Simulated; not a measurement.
# 2H-MoSe₂ bilayer: how its atoms lie

2H-MoSe₂ bilayer; a = 3.279 Å in the plane. The picture shows the structure after relaxing cell and atoms with PBE with D3(BJ) dispersion.

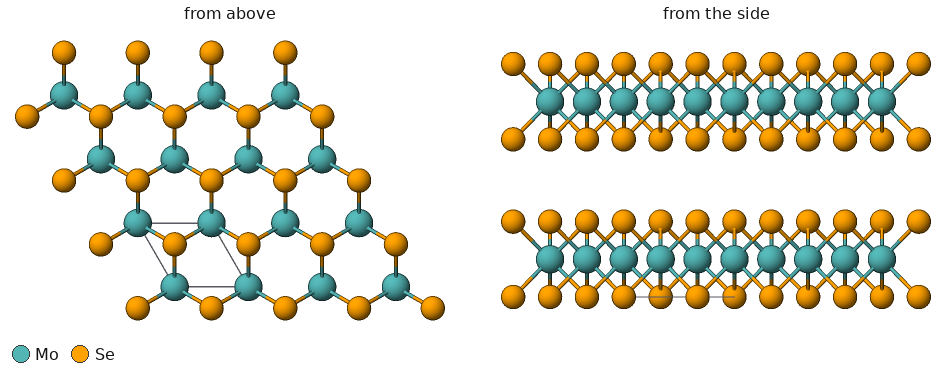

Two layers lie on one another. The gap between them, from the highest nuclei of one to the lowest of the next, measures 3.66 Å, and no bonds cross it. Atoms on its two sides lie straight above one another. Each Mo has six Se neighbours, 2.53 Å away, at the corners of a trigonal prism. Seen from above, the lower neighbours of Mo hide right under the upper ones, as in any trigonal prism that stands upright.

Cost of the run (cell relaxation, PBE-D3(BJ), MoSe2, 6 atoms, k-mesh 12×12×1, cutoff 420 eV): 82 s of wall time on 4 threads of Intel Xeon Platinum 8559C (Emerald Rapids), shared host.
